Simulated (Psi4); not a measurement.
Run report: BH2F, property calculation

- system: BH2F
- method: CASSCF/pcseg-0, RHF (Psi4 1.11)

The geometry comes from this level: GFN2-xTB.

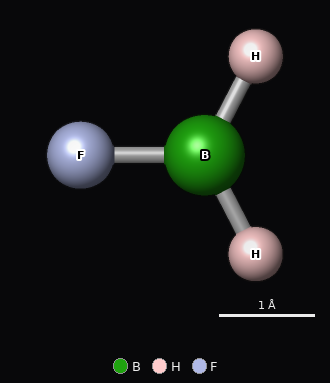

*The structure as given in the input (ball-and-stick view, seen on its broad side).*

Input file (job.py):
```python
import psi4

psi4.set_memory(1600000000)
psi4.set_num_threads(1)
psi4.core.set_output_file('run.log', False)

molecule = psi4.geometry("""
0 1
B      0.05667289     0.09297453     0.00113384
H      2.26468558    -0.06419400     0.02953642
H     -1.09277193     1.98455258    -0.03675517
F     -1.22858654    -2.01331421     0.00610382
units bohr
symmetry c1
no_reorient
no_com
""")

options = {'basis': 'pcseg-0', 'reference': 'rhf', 'scf_type': 'disk_df', 'restricted_docc': [6], 'mcscf_type': 'df', 'mcscf_algorithm': 'ts', 'mcscf_maxiter': 40, 'active': [5], 'nat_orbs': True, 'mcscf_r_convergence': 0.0001, 'mcscf_e_convergence': 1e-07}
psi4.set_options(options)

e, wfn = psi4.energy("casscf", return_wfn=True)
psi4.oeprop(wfn, "DIPOLE", "MULLIKEN_CHARGES", "MBIS_CHARGES", "WIBERG_LOWDIN_INDICES", "ESP_AT_NUCLEI")
print(f'total energy {e:.8f} hartree = {e * 27.211386:.5f} eV')
```

Machine: 1 thread of Intel Xeon (Granite Rapids), 192 GiB of memory available, shared host.

Run as:
```bash
python job.py
```

What the program printed:
```
=> Loading Basis Set <=

    Name: PCSEG-0
    Role: ORBITAL
    Keyword: BASIS

         ---------------------------------------------------------
                                   SCF
                              RHF Reference
                        1 Threads,   1525 MiB Core
         ---------------------------------------------------------

  ==> Geometry <==

    Molecular point group: c1
    Full point group: C1

    Geometry (in Bohr), charge = 0, multiplicity = 1:

       Center              X                  Y                   Z               Mass
    ------------   -----------------  -----------------  -----------------  -----------------
         B            0.056672890000     0.092974530000     0.001133840000    11.009305360000
         H            2.264685580000    -0.064194000000     0.029536420000     1.007825032230
         H           -1.092771930000     1.984552580000    -0.036755170000     1.007825032230
         F           -1.228586540000    -2.013314210000     0.006103820000    18.998403162730

  Running in c1 symmetry.

  Rotational constants: A =      7.72018  B =      0.55552  C =      0.51823 [cm^-1]
  Rotational constants: A = 231445.16200  B =  16653.95950  C =  15536.04810 [MHz]
  Nuclear repulsion =   27.508348183973229

  Charge       = 0
  Multiplicity = 1
  Electrons    = 16
  Nalpha       = 8
  Nbeta        = 8

  ==> Algorithm <==

  SCF Algorithm Type is DISK_DF.
  DIIS enabled.
  MOM disabled.
  Fractional occupation disabled.
  Guess Type is SAD.
  Energy threshold   = 1.00e-08
  Density threshold  = 1.00e-08
  Integral threshold = 1.00e-12

  ==> Primary Basis <==

  Basis Set: PCSEG-0
    Blend: PCSEG-0
    Number of shells: 14
    Number of basis functions: 22
    Number of Cartesian functions: 22
    Spherical Harmonics?: true
    Max angular momentum: 1

   => Loading Basis Set <=

    Name: (PCSEG-0 AUX)
    Role: JKFIT
    Keyword: DF_BASIS_SCF

  ==> Integral Setup <==

  ==> DiskDFJK: Density-Fitted J/K Matrices <==

    J tasked:                  Yes
    K tasked:                  Yes
    wK tasked:                  No
    Integrals threads:           1
    Memory [MiB]:             1144
    Algorithm:                Core
    Integral Cache:           NONE
    Schwarz Cutoff:          1E-12
    Fitting Condition:       1E-10

   => Auxiliary Basis Set <=

  Basis Set: (PCSEG-0 AUX)
    Blend: DEF2-UNIVERSAL-JKFIT
    Number of shells: 62
    Number of basis functions: 188
    Number of Cartesian functions: 222
    Spherical Harmonics?: true
    Max angular momentum: 4

  Minimum eigenvalue in the overlap matrix is 2.9646429858E-02.
  Reciprocal condition number of the overlap matrix is 8.0264490120E-03.
    Using symmetric orthogonalization.

  ==> Pre-Iterations <==

  SCF Guess: Superposition of Atomic Densities via on-the-fly atomic UHF (no occupation information).

   -------------------------
    Irrep   Nso     Nmo
   -------------------------
     A         22      22
   -------------------------
    Total      22      22
   -------------------------

  ==> Iterations <==

                           Total Energy        Delta E     RMS |[F,P]|

   @DF-RHF iter SAD:  -124.22461757391869   -1.24225e+02   0.00000e+00
   @DF-RHF iter   1:  -124.93638597567312   -7.11768e-01   9.75137e-03 DIIS/ADIIS
   @DF-RHF iter   2:  -124.94886605639959   -1.24801e-02   5.76497e-03 DIIS/ADIIS
   @DF-RHF iter   3:  -124.95333385466435   -4.46780e-03   6.14901e-04 DIIS/ADIIS
   @DF-RHF iter   4:  -124.95341768650574   -8.38318e-05   6.48812e-05 DIIS
   @DF-RHF iter   5:  -124.95341931053872   -1.62403e-06   1.61744e-05 DIIS
   @DF-RHF iter   6:  -124.95341945780764   -1.47269e-07   4.27060e-06 DIIS
   @DF-RHF iter   7:  -124.95341946858741   -1.07798e-08   4.95059e-07 DIIS
   @DF-RHF iter   8:  -124.95341946873549   -1.48077e-10   6.95128e-08 DIIS
   @DF-RHF iter   9:  -124.95341946873793   -2.44427e-12   1.00570e-08 DIIS
   @DF-RHF iter  10:  -124.95341946873799   -5.68434e-14   1.62658e-09 DIIS
  Energy and wave function converged.

  ==> Post-Iterations <==

    Orbital Energies [Eh]
    ---------------------

    Doubly Occupied:

       1A    -26.316022     2A     -7.680208     3A     -1.624386
       4A     -0.787989     5A     -0.713797     6A     -0.676203
       7A     -0.637736     8A     -0.493516

    Virtual:

       9A      0.101781    10A      0.259781    11A      0.271436
      12A      0.351989    13A      0.405342    14A      0.585294
      15A      0.677890    16A      0.872349    17A      1.071336
      18A      1.103358    19A      1.848787    20A      2.207791
      21A      2.359620    22A      2.545847

    Final Occupation by Irrep:
              A
    DOCC [     8 ]
    NA   [     8 ]
    NB   [     8 ]

  @DF-RHF Final Energy:  -124.95341946873799

   => Energetics <=

    Nuclear Repulsion Energy =             27.5083481839732293
    One-Electron Energy =                -227.0638220017548861
    Two-Electron Energy =                  74.6020543490436694
    Total Energy =                       -124.9534194687379909

Computation Completed

Properties will be evaluated at   0.000000,   0.000000,   0.000000 [a0]

Properties computed using the SCF density matrix

 Multipole Moments:

 ------------------------------------------------------------------------------------
     Multipole            Electronic (a.u.)      Nuclear  (a.u.)        Total (a.u.)
 ------------------------------------------------------------------------------------

 L = 1.  Multiply by 2.5417464519 to convert [e a0] to [Debye]
 Dipole X            :          9.8526481           -9.6020008            0.2506473
 Dipole Y            :         16.1454689          -15.7345967            0.4108723
 Dipole Z            :         -0.0530424            0.0533848            0.0003425
 Magnitude           :                                                    0.4812902

 ------------------------------------------------------------------------------------

	total time  =          1 seconds =       0.02 minutes
  Constructing Basis Sets for MCSCF...

   => Loading Basis Set <=

    Name: (PCSEG-0 AUX)
    Role: JKFIT
    Keyword: DF_BASIS_SCF

         ---------------------------------------------------------
                Multi-Configurational Self-Consistent Field
                            (a 'D E T C I' module)

         ---------------------------------------------------------

   ==> Parameters <==

    EX LEVEL       =        4      H0 BLOCKSIZE  =     1000
    VAL EX LEVEL   =        0      H0 GUESS SIZE =     1000
    H0COUPLINGSIZE =        0      H0 COUPLING   =       NO
    MAXITER        =       12      NUM PRINT     =       20
    NUM ROOTS      =        1      ICORE         =        1
    PRINT LVL      =        1      FCI           =      YES
    R CONV         = 1.00e-07      MIXED         =      YES
    E CONV         = 1.00e-06      MIXED4        =      YES
    R4S            =       NO      REPL OTF      =       NO
    DIAG METHOD    =      SEM      FOLLOW ROOT   =        0
    PRECONDITIONER = DAVIDSON      UPDATE        = DAVIDSON
    S              =   0.0000      Ms0           =      YES
    GUESS VECTOR   =  H0BLOCK      OPENTYPE      =     NONE
    COLLAPSE SIZE  =        1      HD AVG        = EVANGELISTI
    MAX NUM VECS   =       13      REF SYM       =     AUTO
    IOPEN        =       NO

    EX ALLOW       =  1  1  1  1
    STATE AVERAGE  =  0(1.00)

   ==> CI Orbital and Space information <==

   ------------------------------------
               Space    Total     A
   ------------------------------------
                 Nso       22    22
                 Nmo       22    22
               Ndocc        8     8
               Nsocc        0     0
   ------------------------------------
               MCSCF Spaces
   ------------------------------------
         Frozen DOCC        0     0
     Restricted DOCC        6     6
              Active        5     5
     Restricted UOCC       11    11
         Frozen UOCC        0     0
   ------------------------------------

   ==> Setting up CI strings <==

    There are 10 alpha and 10 beta strings
    The CI space requires 100 (1.00E+02) determinants and 1 blocks

   ==> Setting up DF-MCSCF integrals <==

  ==> DiskDFJK: Density-Fitted J/K Matrices <==

    J tasked:                  Yes
    K tasked:                  Yes
    wK tasked:                  No
    Integrals threads:           1
    Memory [MiB]:             1220
    Algorithm:                Core
    Integral Cache:           NONE
    Schwarz Cutoff:          1E-12
    Fitting Condition:       1E-10

   => Auxiliary Basis Set <=

  Basis Set: (PCSEG-0 AUX)
    Blend: DEF2-UNIVERSAL-JKFIT
    Number of shells: 62
    Number of basis functions: 188
    Number of Cartesian functions: 222
    Spherical Harmonics?: true
    Max angular momentum: 4

  DFHelper Memory: AOs need 0.001 GiB; user supplied 1.192 GiB.
  SCF_SUBTYPE=INCORE selected. In-core MEM_DF algorithm will be used.
  Using in-core AOs.

   ==> Starting DF-MCSCF iterations <==

           Iter         Total Energy       Delta E   Orb RMS    CI RMS  NCI NORB
   @DF-MCSCF  1:   -124.956844295151   -3.4248e-03  8.50e-04  5.26e-14    1    1  Initial CI
      Warning! Maxstep = 0.57, scaling to 0.50
   @DF-MCSCF  2:   -124.964927481511   -8.0832e-03  1.68e-03  1.19e-07    7    1  TS
   @DF-MCSCF  3:   -124.965992148973   -1.0647e-03  8.12e-04  3.52e-07    6    1  TS
   @DF-MCSCF  4:   -124.966525481520   -5.3333e-04  4.23e-04  6.96e-07    6    1  TS, DIIS
   @DF-MCSCF  5:   -124.967035069156   -5.0959e-04  3.64e-04  8.94e-08    7    1  TS, DIIS
   @DF-MCSCF  6:   -124.967552137701   -5.1707e-04  2.83e-04  9.32e-08    7    1  TS, DIIS
   @DF-MCSCF  7:   -124.968212679488   -6.6054e-04  4.14e-04  4.05e-08    8    1  TS, DIIS
   @DF-MCSCF  8:   -124.968800748579   -5.8807e-04  6.77e-04  6.94e-08    8    1  TS, DIIS
   @DF-MCSCF  9:   -124.968055253499    7.4550e-04  2.68e-04  1.03e-07    8    1  TS, DIIS
   @DF-MCSCF 10:   -124.968110017223   -5.4764e-05  1.77e-04  2.33e-07    7    1  TS, DIIS
   @DF-MCSCF 11:   -124.968173999614   -6.3982e-05  1.01e-04  6.60e-08    8    1  TS, DIIS
   @DF-MCSCF 12:   -124.968201342036   -2.7342e-05  1.06e-04  4.90e-08    8    1  TS, DIIS
   @DF-MCSCF 13:   -124.968189466001    1.1876e-05  9.23e-05  6.47e-08    7    1  TS, DIIS
   @DF-MCSCF 14:   -124.968180480768    8.9852e-06  7.40e-05  4.13e-08    8    1  TS, DIIS
   @DF-MCSCF 15:   -124.968201542624   -2.1062e-05  1.26e-04  4.12e-08    8    1  TS, DIIS
   @DF-MCSCF 16:   -124.968179240526    2.2302e-05  6.39e-05  6.22e-08    8    1  TS, DIIS
   @DF-MCSCF 17:   -124.968178256751    9.8377e-07  3.21e-05  3.08e-08    8    1  TS, DIIS
   @DF-MCSCF 18:   -124.968181369758   -3.1130e-06  4.03e-05  9.66e-09    8    1  TS, DIIS
   @DF-MCSCF 19:   -124.968179880082    1.4897e-06  2.54e-05  3.88e-08    7    1  TS, DIIS
   @DF-MCSCF 20:   -124.968180308936   -4.2885e-07  1.01e-05  7.03e-09    8    1  TS, DIIS
   @DF-MCSCF 21:   -124.968180728956   -4.2002e-07  1.11e-05  4.08e-09    8    1  TS, DIIS
   @DF-MCSCF 22:   -124.968180827951   -9.8996e-08  1.28e-05  4.67e-09    7    1  TS, DIIS

          @DF-MCSCF has converged!

   @DF-MCSCF Final Energy: -124.968180827951386

   Computing CI Natural Orbitals

   ==> Starting CI iterations <==

    H0 Block Eigenvalue = -124.96818083

    Simultaneous Expansion Method (Block Davidson Method)
    Using 1 initial trial vectors

     Iter   Root       Total Energy       Delta E      C RMS

   @CI  0:     0   -124.968180827951   -4.9091E+00   1.7706E-13
    Warning: Norm of correction (root 0) is < 1.0E-13
   @CI  1:     0   -124.968180827951   0.0000E+00   1.0246E-13 c

   ==> Energetics <==

    SCF energy =         -124.953419468737991
    Total MCSCF energy = -124.968180827951386

   ==> MCSCF root 0 information <==

    MCSCF Root 0 energy =  -124.968180827951414

   Active Space Natural occupation numbers:

         A   1.993746         A   1.988156         A   0.010447
         A   0.004781         A   0.002870

   The 20 most important determinants:

    *   1   -0.995488  (    0,    0)  7AX 8AX
    *   2    0.049999  (    1,    1)  7AX 9AX
    *   3    0.048125  (    2,    2)  8AX 9AX
    *   4    0.047915  (    3,    3)  7AX 10AX
    *   5    0.027992  (    6,    6)  7AX 11AX
    *   6    0.016165  (    7,    7)  8AX 11AX
    *   7   -0.014712  (    2,    7)  8AX 9AA 11AB
    *   8   -0.014712  (    7,    2)  8AX 9AB 11AA
    *   9    0.012198  (    1,    6)  7AX 9AA 11AB
    *  10    0.012198  (    6,    1)  7AX 9AB 11AA
    *  11    0.007002  (    4,    4)  8AX 10AX
    *  12   -0.003556  (    4,    5)  8AA 9AB 10AX
    *  13   -0.003556  (    5,    4)  8AB 9AA 10AX
    *  14   -0.003378  (    5,    5)  9AX 10AX
    *  15   -0.002826  (    8,    8)  9AX 11AX
    *  16   -0.002057  (    7,    8)  8AA 9AB 11AX
    *  17   -0.002057  (    8,    7)  8AB 9AA 11AX
    *  18   -0.001773  (    4,    9)  8AA 10AX 11AB
    *  19   -0.001773  (    9,    4)  8AB 10AX 11AA
    *  20   -0.001711  (    2,    8)  8AA 9AX 11AB

Properties will be evaluated at   0.000000,   0.000000,   0.000000 [a0]

Properties computed using the CASSCF density matrix

 Multipole Moments:

 ------------------------------------------------------------------------------------
     Multipole            Electronic (a.u.)      Nuclear  (a.u.)        Total (a.u.)
 ------------------------------------------------------------------------------------

 L = 1.  Multiply by 2.5417464519 to convert [e a0] to [Debye]
 Dipole X            :          9.8504867           -9.6020008            0.2484859
 Dipole Y            :         16.1414400          -15.7345967            0.4068434
 Dipole Z            :         -0.0530917            0.0533848            0.0002931
 Magnitude           :                                                    0.4767251

 ------------------------------------------------------------------------------------

Properties will be evaluated at   0.000000,   0.000000,   0.000000 [a0]
OEProp: No title given, name of density matrix used for the following properties is 'T'

 Electrostatic potentials at the nuclear coordinates:
 ---------------------------------------------
   Center     Electrostatic Potential (a.u.)
 ---------------------------------------------
    1  B           -11.314438790316
    2  H            -1.117929724195
    3  H            -1.117941686492
    4  F           -26.466965907869
 ---------------------------------------------

 Multipole Moments:

 ------------------------------------------------------------------------------------
     Multipole            Electronic (a.u.)      Nuclear  (a.u.)        Total (a.u.)
 ------------------------------------------------------------------------------------

 L = 1.  Multiply by 2.5417464519 to convert [e a0] to [Debye]
 Dipole X            :          9.8504867           -9.6020008            0.2484859
 Dipole Y            :         16.1414400          -15.7345967            0.4068434
 Dipole Z            :         -0.0530917            0.0533848            0.0002931
 Magnitude           :                                                    0.4767251

 ------------------------------------------------------------------------------------
  Mulliken Charges: (a.u.)
   Center  Symbol    Alpha    Beta     Spin     Total
       1     B     2.19125  2.19125  0.00000  0.61751
       2     H     0.54479  0.54479  0.00000 -0.08958
       3     H     0.54482  0.54482  0.00000 -0.08963
       4     F     4.71915  4.71915  0.00000 -0.43830

   Total alpha =  8.00000, Total beta =  8.00000, Total charge = -0.00000

  ==> Computing MBIS Charges <==

  Electron Count from Grid (Expected Number): 15.99999 (16.00000)
  Difference: -0.00001

  MBIS Charges: (a.u.)
   Center  Symbol  Z      Pop.       Charge
      1       B    5    3.948839    1.051161
      2       H    1    1.297310   -0.297310
      3       H    1    1.297432   -0.297432
      4       F    9    9.456414   -0.456414

  MBIS Dipoles: [e a0]
   Center  Symbol  Z        X           Y           Z
      1       B    5   -0.072951   -0.119491    0.000573
      2       H    1    0.118034   -0.021385    0.001505
      3       H    1   -0.072963    0.095165   -0.002292
      4       F    9    0.004331    0.007090   -0.000049

  MBIS Quadrupoles: [e a0^2]
   Center  Symbol  Z      XX        XY        XZ        YY        YZ        ZZ
      1       B    5   -2.5518    0.0121   -0.0045   -2.5393    0.0035   -2.2186
      2       H    1   -1.0127    0.0199   -0.0002   -1.0288    0.0004   -1.0113
      3       H    1   -1.0419    0.0050   -0.0005   -1.0001   -0.0000   -1.0115
      4       F    9   -3.7910    0.0554   -0.0014   -3.7339    0.0008   -3.7300

  MBIS Octupoles: [e a0^3]
   Center  Symbol  Z      XXX       XXY       XXZ       XYY       XYZ       XZZ       YYY       YYZ       YZZ       ZZZ
      1       B    5   -0.2033   -0.1136    0.0020   -0.0731    0.0010   -0.1422   -0.3395   -0.0025   -0.2331    0.0027
      2       H    1    0.0863   -0.0231    0.0012    0.0474   -0.0005    0.0023   -0.0699    0.0006   -0.0232    0.0003
      3       H    1   -0.1217    0.0210   -0.0015   -0.0221    0.0004   -0.0216    0.0554   -0.0013   -0.0085   -0.0012
      4       F    9   -0.2036   -0.0984   -0.0007   -0.0402   -0.0004   -0.0374   -0.3012    0.0013   -0.0613    0.0004

  MBIS Radial Moments:
   Center  Symbol  Z      [a0^2]      [a0^3]      [a0^4]
      1       B    5    7.309691   17.949750   53.381308
      2       H    1    3.052845    6.735868   17.814238
      3       H    1    3.053568    6.737976   17.821023
      4       F    9   11.254899   18.681962   36.586560

  MBIS Valence Widths: [a0]
   Center  Symbol  Z     Width
      1       B    5    0.520539
      2       H    1    0.444614
      3       H    1    0.444643
      4       F    9    0.348970

  MBIS Valence Charges: (a.u.)
   Center  Symbol  Z     Charge
      1       B    5   -2.240083
      2       H    1   -1.297310
      3       H    1   -1.297432
      4       F    9   -7.851840

  Wiberg Bond Indices using Orthogonal Lowdin Orbitals:

  Irrep: 1 Size: 4 x 4

                 1                   2                   3                   4

    1     0.00000000000000     0.95770761304062     0.95772879655943     1.25041771865291
    2     0.95770761304062     0.00000000000000     0.01649387283099     0.03287397487612
    3     0.95772879655943     0.01649387283099     0.00000000000000     0.03287946485034
    4     1.25041771865291     0.03287397487612     0.03287946485034     0.00000000000000

  Atomic Valences:

 #  #
 Irrep: 1
      1:    3.165854128252949
      2:    1.007075460747728
      3:    1.007102134240757
      4:    1.316171158379362
```

Standard output:
```
total energy -124.96818083 hartree = -3400.55741 eV
```

Key numbers:

| quantity | value |
| --- | --- |
| outcome | converged |
| total energy | −124.968181 hartree |
| SCF energy | −124.953419 hartree |
| CASSCF energy | −124.968181 hartree |
| correlation energy | −0.014761 hartree |
| basis functions | 22 |
| wall time | 2.5 s |
| peak memory | 0.21 GiB |

The record of the run, not the program, notes: active space taken by orbital order; may be a local solution.
